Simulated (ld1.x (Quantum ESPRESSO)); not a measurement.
**A TM potential for niobium, from input to tests**

Do these settings give a usable potential? It is generated, then checked for transferability, scattering, ghosts and hardness.

The numbers are computed with ld1.x (Quantum ESPRESSO) 7.5 (PBEsol, scalar-relativistic, spin-unpolarised reference atom).

### Step 1. Settings

Typed settings, in words:

```
element                        : niobium (Nb, Z = 41)
type                           : norm-conserving Troullier–Martins (Kleinman–Bylander form)
frozen core                    : [Ar] 3d10
valence charge                 : 13
reference configuration        : 4s2 4p6 4d4 5s0.5 5p0 (charge +0.5)
partial waves                  : 4s (bound): rc 2.00 bohr; 4p (bound): rc 1.70 bohr; 4d (bound): rc 1.95 bohr
occupied shells without a wave : 5s
local potential                : the d channel
core correction                : not asked for
```

An earlier all-electron run gives the scale for the radii.

All-electron outer shells of the reference configuration (PBEsol, scalar-relativistic, ld1.x):

| shell | level (eV) | outermost node (bohr) | outermost maximum (bohr) |
| --- | --- | --- | --- |
| 3p | -349.57 | 0.17 | 0.39 |
| 3d | -199.29 | – | 0.33 |
| 4s | -61.39 | 0.53 | 1.04 |
| 4p | -37.55 | 0.54 | 1.12 |
| 5s | -6.63 | 1.40 | 3.00 |
| 4d | -6.05 | 0.55 | 1.49 |
| 5p | -3.29 | 1.62 | 3.85 |

### Step 2. The generation run

File Nb.in:

```
 &input
   title='Nb', zed=41., rel=1, dft='PBESOL', iswitch=3,
   config='[Kr] 4d4 5s0.5 5p0',
   nld=3, rlderiv=2.20, eminld=-7.0, emaxld=5.0, deld=0.02
 /
 &inputp
   pseudotype=2, tm=.true., lloc=2,
   nlcc=.false.,
   file_pseudopw='Nb.UPF', file_wfcaegen='ae.wfc', file_wfcncgen='nc.wfc', file_beta='beta', file_chi='chi'
 /
3
4S  1  0   2.00   0.00  2.00  2.00  0.0
4P  2  1   6.00   0.00  1.70  1.70  0.0
4D  3  2   4.00   0.00  1.95  1.95  0.0
 &test
   configts(1)='4s2 4p6 4d4 5s0.5 5p0'
 /
```

Started as:

```bash
ld1.x < Nb.in > Nb.out
```

What the program wrote to Nb.out (without the banner and most projector matrices):

```text
     Program LD1 v.7.5
     --------------------------- All-electron run ----------------------------

     Nb
     scalar relativistic calculation

     atomic number is 41.00
     dft =PBESOL   lsd =0 sic =0 latt =0  beta=0.20 tr2=1.0E-14
     Exchange-correlation= PBESOL
                           (   1   4  10   8   0   0   0)
     mesh =1227 r(mesh) = 100.62774 a.u. xmin = -7.00 dx = 0.01250
     1 Ry =  13.60569312 eV, c = 137.03599908

     n l     nl                  e(Ry)          e(Ha)          e(eV)
     1 0     1S 1( 2.00)     -1381.7410      -690.8705    -18799.5446
     2 0     2S 1( 2.00)      -193.4713       -96.7356     -2632.3105
     2 1     2P 1( 6.00)      -172.8133       -86.4067     -2351.2453
     3 0     3S 1( 2.00)       -32.4441       -16.2221      -441.4248
     3 1     3P 1( 6.00)       -25.6929       -12.8464      -349.5697
     4 0     4S 1( 2.00)        -4.5121        -2.2560       -61.3900
     4 1     4P 1( 6.00)        -2.7600        -1.3800       -37.5520
     3 2     3D 1(10.00)       -14.6477        -7.3238      -199.2915
     4 2     4D 1( 4.00)        -0.4445        -0.2223        -6.0479
     5 0     5S 1( 0.50)        -0.4873        -0.2436        -6.6300
     5 1     5P 1( 0.00)        -0.2415        -0.1207        -3.2853

     final scf error:  6.6E-15 reached in  26 iterations

     Etot =   -7634.802119 Ry,   -3817.401059 Ha, -103876.774681 eV

     Ekin =    7860.413072 Ry,    3930.206536 Ha,  106946.368082 eV
     Encl =  -18389.659704 Ry,   -9194.829852 Ha, -250204.066563 eV
     Eh   =    3127.373559 Ry,    1563.686779 Ha,   42550.084924 eV
     Exc  =    -232.929046 Ry,    -116.464523 Ha,   -3169.161124 eV

     normalization and overlap integrals

     s(1S/1S) =  1.000000  <r> =   0.0361  <r2> =    0.0018  r(max) =   0.0235
     s(2S/2S) =  1.000000  <r> =   0.1581  <r2> =    0.0295  r(max) =   0.1335
     s(2P/2P) =  1.000000  <r> =   0.1378  <r2> =    0.0232  r(max) =   0.1066
     s(3S/3S) =  1.000000  <r> =   0.4436  <r2> =    0.2255  r(max) =   0.3961
     s(3P/3P) =  1.000000  <r> =   0.4461  <r2> =    0.2318  r(max) =   0.3912
     s(4S/4S) =  1.000000  <r> =   1.1595  <r2> =    1.5261  r(max) =   1.0371
     s(4P/4P) =  1.000000  <r> =   1.3042  <r2> =    1.9553  r(max) =   1.1179
     s(3D/3D) =  1.000000  <r> =   0.4332  <r2> =    0.2263  r(max) =   0.3325
     s(4D/4D) =  1.000000  <r> =   2.1304  <r2> =    5.6628  r(max) =   1.4902
     s(5S/5S) =  1.000000  <r> =   3.5227  <r2> =   14.1404  r(max) =   3.0009
     s(5P/5P) =  1.000000  <r> =   4.7116  <r2> =   25.5618  r(max) =   3.8533

     ------------------------ End of All-electron run ------------------------

     --------------------- Generating NC pseudopotential ---------------------

      Generating local pot.: lloc=2, matching radius rcloc =   1.9500

      Wfc   4S  rcut= 1.987  Using Troullier-Martins method

      Wfc   4P  rcut= 1.710  Using Troullier-Martins method

     ------------------- End of pseudopotential generation -------------------

     [... the all-electron block is printed once more ...]


     Computing logarithmic derivative in   2.20935
     Message from routine run_pseudo:
     Warning: convergence not achieved
     Computing logarithmic derivative in   2.20935
     Computing the partial wave expansion
     R is outside the sphere for l=    0 j= 0.00
     R is outside the sphere for l=    1 j= 0.00
       no projector for channel:   2

     ---------------------- Testing the pseudopotential ----------------------

     Nb
     scalar relativistic calculation

     atomic number is 41.00   valence charge is 13.00
     dft =PBESOL   lsd =0 sic =0 latt =0  beta=0.20 tr2=1.0E-14
     mesh =1227 r(mesh) = 100.62774 xmin = -7.00 dx = 0.01250

     n l     nl             e AE (Ry)        e PS (Ry)    De AE-PS (Ry)
     1 0     4S   1( 2.00)       -4.51208       -4.51208       -0.00000
     2 1     4P   1( 6.00)       -2.76002       -2.76003        0.00001
     3 2     4D   1( 4.00)       -0.44451       -0.44451       -0.00000
     2 0     5S   1( 0.50)       -0.48729       -0.52268        0.03538  !
     3 1     5P   1( 0.00)       -0.24146       -0.24174        0.00027

     eps = 2.3E-12  iter =201

     Etot =   -7634.802119 Ry,   -3817.401059 Ha, -103876.774681 eV
     Etotps =  -113.937030 Ry,     -56.968515 Ha,   -1550.192271 eV

     Ekin =      35.763495 Ry,      17.881748 Ha,     486.587140 eV
     Encl =    -235.143217 Ry,    -117.571609 Ha,   -3199.286456 eV
     Ehrt =      90.300244 Ry,      45.150122 Ha,    1228.597405 eV
     Ecxc =     -13.003189 Ry,      -6.501594 Ha,    -176.917397 eV
     Epseu=       8.145637 Ry,       4.072818 Ha,     110.827037 eV

     ---------------------- End of pseudopotential test ----------------------
```

It took 4.7 s on 1 thread, shared host. This counts the later configuration tests of the new file too.

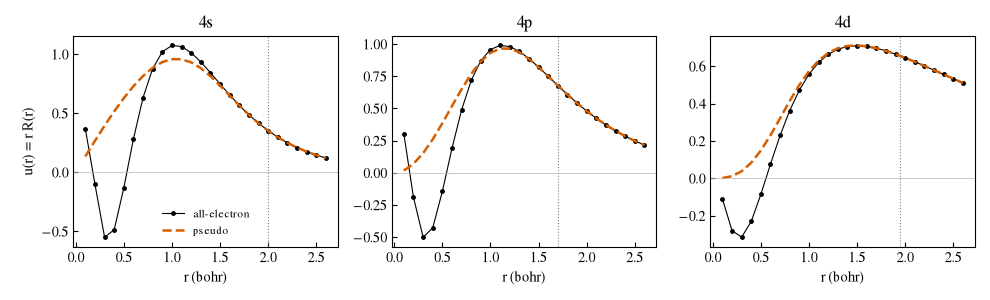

All-electron and pseudo partial waves (4s, 4p, 4d), with the matching radii dotted. The curves join 26 sampled radii, too few to resolve the innermost nodes.

(Continued in part 2 of 2.)
